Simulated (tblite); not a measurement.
Geometry relaxation, with input and output: C5H6N2Si (part 1 of 2)

System: C5H6N2Si.
Method: GFN2-xTB geometry optimisation, gas phase (tblite 0.8.0).

It belongs to a series of runs on one base structure; here: constitutional isomer.

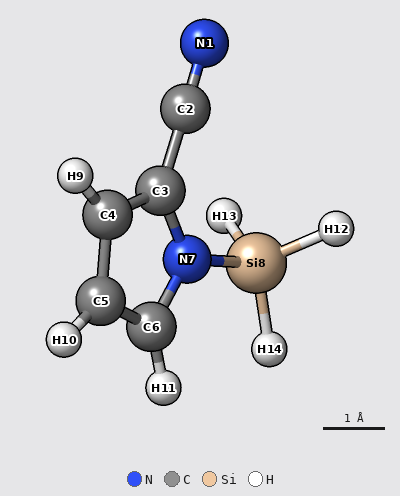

Fig. 1: The input geometry (ball-and-stick view, seen at a tilt; atoms are numbered from 1 in the order of the input).

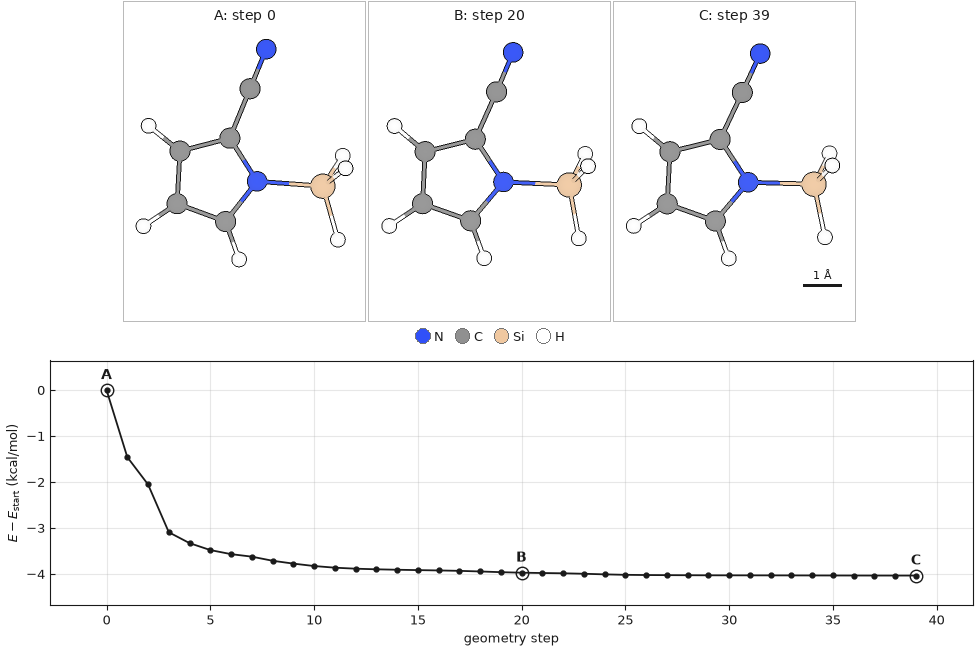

Fig. 2: Frames of the relaxation (ball-and-stick view, seen on its broad side) above the curves, on which the letters mark them (steps are counted from 0).

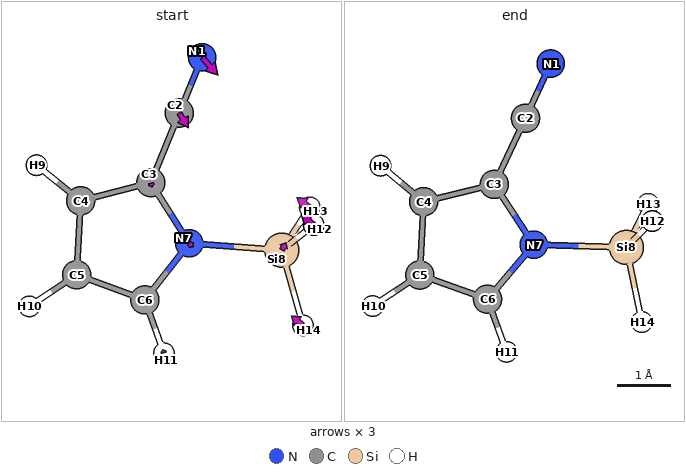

Fig. 3: Before (left) and after (right) the relaxation, at one scale (ball-and-stick view, seen on its broad side). The pink arrows give the displacements, magnified 3 times. The energy falls by 4.03 kcal/mol in 39 geometry steps. The largest force component goes from 1.3 to 0.004 eV/Å. The atom that moves furthest after the best rigid fit is N1 (0.16 Å). By element the largest moves are N 0.16 Å, C 0.12 Å, H 0.11 Å, Si 0.06 Å. Distances before and after: C2–C3 1.437 → 1.396 Å, Si8–H13 1.495 → 1.460 Å, Si8–H12 1.488 → 1.460 Å, C4–C5 1.421 → 1.405 Å. Among the angles that change: N7–Si8–H14 110.1° → 103.5°, C6–N7–Si8 123.4° → 128.2°, H12–Si8–H14 108.2° → 112.7°. (Atoms are counted from 1 in the order of the input.)

These pictures come from the run below.

Input
```
{"job": {"kind": "relax", "xc": "GFN2-xTB", "basis": "xTB"}, "charge": 0, "multiplicity": 1}
N     -1.167600     2.953900     0.966000
C     -0.524200     2.059900     0.639900
C      0.278900     0.930600     0.260400
C      1.648100     0.908800     0.137200
C      2.018100    -0.403500    -0.262900
C      0.854300    -1.136600    -0.406500
N     -0.191000    -0.312400    -0.085500
Si    -1.876300    -0.829400    -0.107600
H      2.325000     1.725800     0.344300
H      3.018800    -0.766900    -0.448400
H      0.714100    -2.170900    -0.703300
H     -2.649400    -0.005700    -1.076600
H     -2.479800    -0.693900     1.253900
H     -1.969600    -2.260300    -0.533100
```

The first line tells a small driver script what to run in tblite; the rest is the geometry in Å.

Command:
```bash
OMP_NUM_THREADS=1 python <driver script> task.json out
```

Log
```
step      E/eV     max force
  0    -580.19373    1.395
  1    -580.25692    1.935
  2    -580.28271    2.494
  3    -580.32776    0.541
  4    -580.33802    0.451
  5    -580.34456    0.205
  6    -580.34840    0.151
  7    -580.35077    0.168
  8    -580.35464    0.230
  9    -580.35733    0.172
 10    -580.35961    0.127
 11    -580.36117    0.088
 12    -580.36212    0.086
 13    -580.36270    0.066
 14    -580.36312    0.054
 15    -580.36346    0.053
 16    -580.36377    0.066
 17    -580.36416    0.096
 18    -580.36474    0.103
 19    -580.36541    0.084
 20    -580.36590    0.056
 21    -580.36620    0.051
 22    -580.36647    0.051
 23    -580.36691    0.068
 24    -580.36747    0.071
 25    -580.36791    0.052
 26    -580.36811    0.041
 27    -580.36821    0.029
 28    -580.36829    0.026
 29    -580.36836    0.018
 30    -580.36839    0.013
 31    -580.36841    0.012
 32    -580.36843    0.016
 33    -580.36846    0.019
 34    -580.36850    0.016
 35    -580.36853    0.018
 36    -580.36856    0.015
 37    -580.36859    0.014
 38    -580.36860    0.010
 39    -580.36860    0.005
```

Trajectory as extended XYZ (Å, eV, eV/Å), 34 of the 40 frames kept, from step=0 to step=39
```
14
Properties=species:S:1:pos:R:3:forces:R:3 step=0 energy=-580.19373
N    -1.1676    2.9539    0.9660    0.1640  -0.1130  -0.0850
C    -0.5242    2.0599    0.6399    0.4490  -1.2830  -0.3120
C     0.2789    0.9306    0.2604   -0.2510   0.8110   0.0820
C     1.6481    0.9088    0.1372    0.6900  -0.3570   0.0260
C     2.0181   -0.4035   -0.2629   -0.3470  -0.0490  -0.1190
C     0.8543   -1.1366   -0.4065    0.6630   0.9420   0.2810
N    -0.1910   -0.3124   -0.0855   -1.0760  -0.7500  -0.1010
Si   -1.8763   -0.8294   -0.1076   -0.9230  -0.1430   0.0840
H     2.3250    1.7258    0.3443   -0.1790  -0.1990  -0.0770
H     3.0188   -0.7669   -0.4484   -0.2400   0.1780   0.0810
H     0.7141   -2.1709   -0.7033   -0.0420   0.5370   0.1660
H    -2.6494   -0.0057   -1.0766    0.3880  -0.1590   0.2760
H    -2.4798   -0.6939    1.2539    0.3940   0.0090  -0.4670
H    -1.9696   -2.2603   -0.5331    0.3080   0.5760   0.1650
14
Properties=species:S:1:pos:R:3:forces:R:3 step=1 energy=-580.25692
N    -1.1652    2.9522    0.9648    1.1010  -1.4860  -0.5700
C    -0.5178    2.0416    0.6354   -0.9140   0.8180   0.4000
C     0.2753    0.9422    0.2616    0.3600  -0.5540  -0.3200
C     1.6580    0.9038    0.1375   -0.2260  -0.1420   0.1080
C     2.0131   -0.4042   -0.2646    0.3900   0.2590  -0.0400
C     0.8638   -1.1232   -0.4025   -0.4630   0.0560   0.0830
N    -0.2064   -0.3231   -0.0869   -0.1710   0.0770   0.0700
Si   -1.8895   -0.8315   -0.1064   -0.7020  -0.1300   0.0410
H     2.3224    1.7230    0.3432   -0.0120  -0.0730  -0.0430
H     3.0154   -0.7643   -0.4472   -0.2290   0.1340   0.0630
H     0.7135   -2.1633   -0.7009    0.0550   0.6810   0.2020
H    -2.6439   -0.0079   -1.0727    0.2690  -0.0690   0.1640
H    -2.4741   -0.6937    1.2472    0.2810   0.0220  -0.2760
H    -1.9652   -2.2521   -0.5307    0.2630   0.4080   0.1180
14
Properties=species:S:1:pos:R:3:forces:R:3 step=2 energy=-580.28271
N    -1.1478    2.9301    0.9558   -1.0530   1.5050   0.5190
C    -0.5251    2.0373    0.6372    1.2650  -2.0420  -0.6720
C     0.2772    0.9444    0.2581    0.2120  -0.9360  -0.3440
C     1.6633    0.8974    0.1394   -0.6790   0.1950   0.1630
C     2.0143   -0.4012   -0.2666    0.3280   0.2310   0.0110
C     0.8655   -1.1108   -0.3979   -0.8760  -0.3590  -0.0290
N    -0.2220   -0.3312   -0.0872    0.4440   0.6250   0.1680
Si   -1.9106   -0.8351   -0.1048   -0.1550  -0.0310  -0.0270
H     2.3201    1.7195    0.3417    0.0700   0.0100  -0.0140
H     3.0093   -0.7603   -0.4454   -0.0020   0.0220   0.0070
H     0.7137   -2.1472   -0.6961    0.0790   0.5200   0.1540
H    -2.6354   -0.0109   -1.0670    0.0760   0.0880  -0.0260
H    -2.4654   -0.6933    1.2376    0.0950   0.0490   0.0550
H    -1.9577   -2.2393   -0.5271    0.1970   0.1240   0.0370
14
Properties=species:S:1:pos:R:3:forces:R:3 step=4 energy=-580.33802
N    -1.1454    2.9275    0.9539    0.2340  -0.3620  -0.1340
C    -0.5186    2.0153    0.6322   -0.1200  -0.0270   0.0160
C     0.2784    0.9245    0.2494   -0.0810   0.0210   0.0180
C     1.6566    0.8988    0.1432   -0.0950   0.0080   0.0120
C     2.0129   -0.3966   -0.2670    0.0500   0.0130   0.0010
C     0.8526   -1.1071   -0.3951   -0.1120  -0.0110   0.0080
N    -0.2210   -0.3233   -0.0842   -0.1500  -0.0850  -0.0160
Si   -1.9204   -0.8357   -0.1049    0.1850   0.1280  -0.0050
H     2.3196    1.7177    0.3406   -0.0070   0.0290   0.0050
H     3.0088   -0.7586   -0.4448   -0.0780   0.0350   0.0120
H     0.7147   -2.1307   -0.6911   -0.0380   0.0750   0.0290
H    -2.6303   -0.0089   -1.0662    0.0040   0.1450  -0.0990
H    -2.4596   -0.6916    1.2365    0.0310   0.0580   0.1630
H    -1.9489   -2.2318   -0.5249    0.1770  -0.0270  -0.0090
14
Properties=species:S:1:pos:R:3:forces:R:3 step=5 energy=-580.34456
N    -1.1402    2.9198    0.9508    0.0930  -0.1720  -0.0620
C    -0.5180    2.0062    0.6304   -0.1070  -0.0190   0.0050
C     0.2757    0.9198    0.2474    0.0250   0.0940   0.0510
C     1.6544    0.8993    0.1446   -0.0780  -0.0390  -0.0220
C     2.0109   -0.3954   -0.2673    0.0250   0.0080   0.0140
C     0.8483   -1.1042   -0.3935    0.0270  -0.0200  -0.0100
N    -0.2247   -0.3233   -0.0837   -0.0830  -0.1220  -0.0370
Si   -1.9201   -0.8334   -0.1049    0.0900   0.1080   0.0130
H     2.3190    1.7174    0.3402   -0.0300   0.0360   0.0110
H     3.0076   -0.7574   -0.4444   -0.1060   0.0330   0.0120
H     0.7141   -2.1242   -0.6889   -0.0630  -0.0660  -0.0110
H    -2.6284   -0.0054   -1.0678    0.0070   0.1310  -0.0840
H    -2.4569   -0.6899    1.2392    0.0350   0.0550   0.1290
H    -1.9425   -2.2298   -0.5243    0.1650  -0.0260  -0.0100
14
Properties=species:S:1:pos:R:3:forces:R:3 step=6 energy=-580.34840
N    -1.1361    2.9130    0.9481   -0.0560   0.0250   0.0120
C    -0.5186    1.9981    0.6287   -0.0670  -0.0310  -0.0080
C     0.2745    0.9170    0.2466    0.0120   0.0320   0.0380
C     1.6513    0.8991    0.1452    0.0350   0.0120  -0.0210
C     2.0088   -0.3945   -0.2670    0.0380  -0.0090   0.0120
C     0.8461   -1.1022   -0.3926    0.0550  -0.1090  -0.0410
N    -0.2277   -0.3249   -0.0839    0.0390  -0.0550  -0.0270
Si   -1.9184   -0.8297   -0.1047   -0.0550   0.0520   0.0210
H     2.3179    1.7179    0.3402   -0.0730   0.0020   0.0060
H     3.0052   -0.7562   -0.4440   -0.0970   0.0260   0.0090
H     0.7124   -2.1213   -0.6878   -0.0600  -0.1090  -0.0240
H    -2.6270   -0.0004   -1.0706    0.0300   0.0960  -0.0410
H    -2.4544   -0.6876    1.2437    0.0520   0.0500   0.0620
H    -1.9346   -2.2288   -0.5241    0.1500   0.0200   0.0020
14
Properties=species:S:1:pos:R:3:forces:R:3 step=7 energy=-580.35077
N    -1.1348    2.9095    0.9467   -0.1220   0.1070   0.0420
C    -0.5203    1.9934    0.6278   -0.0500  -0.0240  -0.0080
C     0.2736    0.9155    0.2468    0.0500  -0.0240   0.0130
C     1.6505    0.8996    0.1452    0.0050  -0.0350  -0.0270
C     2.0079   -0.3943   -0.2666   -0.0190  -0.0030   0.0140
C     0.8457   -1.1032   -0.3929    0.0630  -0.0790  -0.0330
N    -0.2283   -0.3263   -0.0844    0.0780  -0.0300  -0.0190
Si   -1.9182   -0.8266   -0.1043   -0.1110   0.0170   0.0180
H     2.3159    1.7181    0.3403   -0.0560   0.0220   0.0110
H     3.0025   -0.7551   -0.4436   -0.0310   0.0030  -0.0010
H     0.7104   -2.1217   -0.6876   -0.0500  -0.1270  -0.0310
H    -2.6257    0.0043   -1.0730    0.0470   0.0660  -0.0060
H    -2.4521   -0.6854    1.2475    0.0610   0.0460   0.0160
H    -1.9276   -2.2281   -0.5240    0.1330   0.0590   0.0130
14
Properties=species:S:1:pos:R:3:forces:R:3 step=8 energy=-580.35464
N    -1.1347    2.9047    0.9450   -0.1690   0.1460   0.0570
C    -0.5252    1.9857    0.6263   -0.0140   0.0030  -0.0020
C     0.2732    0.9121    0.2473   -0.0290  -0.0690  -0.0130
C     1.6484    0.8991    0.1444    0.0400   0.0030  -0.0020
C     2.0055   -0.3938   -0.2657   -0.0190  -0.0540  -0.0140
C     0.8462   -1.1065   -0.3940    0.0060  -0.0740  -0.0250
N    -0.2276   -0.3297   -0.0858    0.0650   0.0070   0.0010
Si   -1.9197   -0.8208   -0.1032   -0.1170  -0.0240   0.0040
H     2.3114    1.7194    0.3408   -0.0490   0.0110   0.0060
H     2.9974   -0.7534   -0.4432    0.0720  -0.0270  -0.0160
H     0.7058   -2.1255   -0.6880   -0.0130  -0.0930  -0.0240
H    -2.6225    0.0140   -1.0773    0.0680   0.0180   0.0500
H    -2.4468   -0.6804    1.2546    0.0660   0.0420  -0.0500
H    -1.9122   -2.2254   -0.5234    0.0920   0.1120   0.0290
14
Properties=species:S:1:pos:R:3:forces:R:3 step=9 energy=-580.35733
N    -1.1372    2.9030    0.9444   -0.1420   0.0890   0.0370
C    -0.5299    1.9819    0.6256   -0.0060   0.0360   0.0090
C     0.2721    0.9095    0.2479   -0.0260  -0.0640  -0.0280
C     1.6479    0.8990    0.1438   -0.0360  -0.0590   0.0000
C     2.0043   -0.3949   -0.2653   -0.0430  -0.0460  -0.0210
C     0.8468   -1.1109   -0.3955   -0.0240  -0.0130  -0.0020
N    -0.2264   -0.3326   -0.0869    0.0070   0.0100   0.0130
Si   -1.9222   -0.8168   -0.1024   -0.0530  -0.0270  -0.0060
H     2.3072    1.7205    0.3413   -0.0140   0.0260   0.0080
H     2.9949   -0.7526   -0.4431    0.1400  -0.0500  -0.0250
H     0.7021   -2.1304   -0.6889    0.0150  -0.0530  -0.0160
H    -2.6191    0.0215   -1.0797    0.0690  -0.0050   0.0750
H    -2.4419   -0.6760    1.2591    0.0570   0.0400  -0.0740
H    -1.8994   -2.2217   -0.5226    0.0560   0.1180   0.0300
14
Properties=species:S:1:pos:R:3:forces:R:3 step=11 energy=-580.36117
N    -1.1462    2.9021    0.9445   -0.0380  -0.0710  -0.0190
C    -0.5375    1.9801    0.6258    0.0030   0.0440   0.0140
C     0.2687    0.9054    0.2480   -0.0350   0.0190  -0.0120
C     1.6453    0.8959    0.1431   -0.0560  -0.0560   0.0080
C     2.0029   -0.3992   -0.2662    0.0070  -0.0260  -0.0240
C     0.8461   -1.1178   -0.3976   -0.0370   0.0300   0.0150
N    -0.2262   -0.3372   -0.0880   -0.0510   0.0060   0.0160
Si   -1.9262   -0.8119   -0.1014    0.0860   0.0160  -0.0050
H     2.3002    1.7226    0.3422   -0.0220  -0.0330  -0.0090
H     2.9971   -0.7537   -0.4441    0.0610  -0.0300  -0.0130
H     0.6982   -2.1395   -0.6908    0.0390   0.0370   0.0070
H    -2.6111    0.0317   -1.0791    0.0280   0.0040   0.0550
H    -2.4325   -0.6677    1.2618    0.0140   0.0380  -0.0370
H    -1.8794   -2.2114   -0.5202    0.0000   0.0240   0.0030
14
Properties=species:S:1:pos:R:3:forces:R:3 step=12 energy=-580.36212
N    -1.1500    2.9010    0.9444   -0.0250  -0.0790  -0.0220
C    -0.5389    1.9804    0.6261    0.0050   0.0190   0.0050
C     0.2668    0.9046    0.2476   -0.0120   0.0360  -0.0010
C     1.6436    0.8939    0.1432   -0.0230  -0.0250   0.0050
C     2.0028   -0.4011   -0.2672    0.0220  -0.0130  -0.0150
C     0.8449   -1.1187   -0.3978   -0.0110   0.0250   0.0120
N    -0.2273   -0.3380   -0.0878   -0.0150   0.0050   0.0080
Si   -1.9258   -0.8107   -0.1013    0.0810   0.0220   0.0020
H     2.2979    1.7222    0.3421   -0.0330  -0.0560  -0.0130
H     2.9995   -0.7548   -0.4447   -0.0120  -0.0100  -0.0020
H     0.6983   -2.1407   -0.6910    0.0290   0.0410   0.0090
H    -2.6082    0.0340   -1.0772    0.0080   0.0190   0.0310
H    -2.4297   -0.6647    1.2609   -0.0020   0.0380  -0.0100
H    -1.8745   -2.2078   -0.5194   -0.0110  -0.0200  -0.0100
14
Properties=species:S:1:pos:R:3:forces:R:3 step=13 energy=-580.36270
N    -1.1531    2.8992    0.9441   -0.0340  -0.0550  -0.0130
C    -0.5393    1.9805    0.6262    0.0050  -0.0050  -0.0040
C     0.2655    0.9044    0.2472    0.0200   0.0290   0.0040
C     1.6422    0.8923    0.1434    0.0000  -0.0190  -0.0050
C     2.0029   -0.4024   -0.2680    0.0090   0.0120   0.0010
C     0.8440   -1.1187   -0.3976    0.0190   0.0090   0.0040
N    -0.2280   -0.3382   -0.0874    0.0160   0.0090   0.0020
Si   -1.9242   -0.8097   -0.1012    0.0430   0.0110   0.0060
H     2.2959    1.7208    0.3418   -0.0230  -0.0470  -0.0100
H     3.0008   -0.7557   -0.4451   -0.0460  -0.0020   0.0010
H     0.6990   -2.1405   -0.6910    0.0170   0.0300   0.0070
H    -2.6063    0.0357   -1.0755   -0.0020   0.0270   0.0170
H    -2.4281   -0.6623    1.2601   -0.0090   0.0360   0.0040
H    -1.8719   -2.2060   -0.5191   -0.0150  -0.0350  -0.0140
14
Properties=species:S:1:pos:R:3:forces:R:3 step=14 energy=-580.36312
N    -1.1560    2.8969    0.9436   -0.0470  -0.0260  -0.0030
C    -0.5395    1.9802    0.6261    0.0030  -0.0210  -0.0090
C     0.2650    0.9046    0.2469    0.0320   0.0090   0.0050
C     1.6412    0.8907    0.1434    0.0240   0.0050  -0.0080
C     2.0030   -0.4031   -0.2686    0.0040   0.0140   0.0080
C     0.8437   -1.1184   -0.3974    0.0270   0.0010  -0.0010
N    -0.2281   -0.3380   -0.0871    0.0370   0.0070  -0.0030
Si   -1.9223   -0.8087   -0.1010   -0.0020  -0.0060   0.0060
H     2.2940    1.7190    0.3415   -0.0020  -0.0240  -0.0040
H     3.0010   -0.7564   -0.4454   -0.0510   0.0000   0.0020
H     0.6998   -2.1398   -0.6908    0.0060   0.0090   0.0020
H    -2.6050    0.0375   -1.0738   -0.0040   0.0280   0.0110
H    -2.4270   -0.6597    1.2597   -0.0100   0.0330   0.0080
H    -1.8703   -2.2053   -0.5192   -0.0170  -0.0300  -0.0120
14
Properties=species:S:1:pos:R:3:forces:R:3 step=15 energy=-580.36346
N    -1.1592    2.8945    0.9431   -0.0520  -0.0110   0.0020
C    -0.5397    1.9798    0.6260   -0.0020  -0.0260  -0.0110
C     0.2651    0.9049    0.2468    0.0310  -0.0080   0.0030
C     1.6407    0.8897    0.1433    0.0320   0.0160  -0.0080
C     2.0030   -0.4035   -0.2689   -0.0050   0.0160   0.0120
C     0.8438   -1.1182   -0.3972    0.0230  -0.0080  -0.0040
N    -0.2275   -0.3378   -0.0869    0.0290   0.0050  -0.0050
Si   -1.9208   -0.8081   -0.1008   -0.0300  -0.0180   0.0030
H     2.2926    1.7172    0.3411    0.0280   0.0090   0.0030
H     3.0002   -0.7570   -0.4456   -0.0280  -0.0050  -0.0010
H     0.7005   -2.1391   -0.6907   -0.0010  -0.0070  -0.0020
H    -2.6040    0.0395   -1.0724   -0.0020   0.0230   0.0110
H    -2.4264   -0.6571    1.2596   -0.0070   0.0280   0.0060
H    -1.8692   -2.2053   -0.5194   -0.0190  -0.0150  -0.0070
14
Properties=species:S:1:pos:R:3:forces:R:3 step=17 energy=-580.36416
N    -1.1687    2.8877    0.9418   -0.0300  -0.0260  -0.0060
C    -0.5411    1.9782    0.6253   -0.0180  -0.0160  -0.0040
C     0.2669    0.9052    0.2469   -0.0010  -0.0200  -0.0020
C     1.6417    0.8887    0.1426    0.0200   0.0330   0.0020
C     2.0033   -0.4036   -0.2688    0.0000   0.0000   0.0040
C     0.8453   -1.1185   -0.3972   -0.0120  -0.0060  -0.0020
N    -0.2253   -0.3376   -0.0870   -0.0190  -0.0080  -0.0030
Si   -1.9191   -0.8076   -0.1002   -0.0340  -0.0120  -0.0020
H     2.2922    1.7149    0.3407    0.0740   0.0590   0.0130
H     2.9977   -0.7587   -0.4463    0.0420  -0.0160  -0.0090
H     0.7018   -2.1389   -0.6907   -0.0030  -0.0230  -0.0060
H    -2.6019    0.0453   -1.0687    0.0050   0.0070   0.0120
H    -2.4254   -0.6496    1.2598   -0.0010   0.0140  -0.0030
H    -1.8681   -2.2059   -0.5203   -0.0230   0.0160   0.0050
```

The GFN2-xTB geometry optimisation behind this (14 atoms in its input) took 0.42 s of wall time on one thread of Arm Neoverse N1, with a peak memory of 0.18 GiB. The host was shared, so the time is rough.
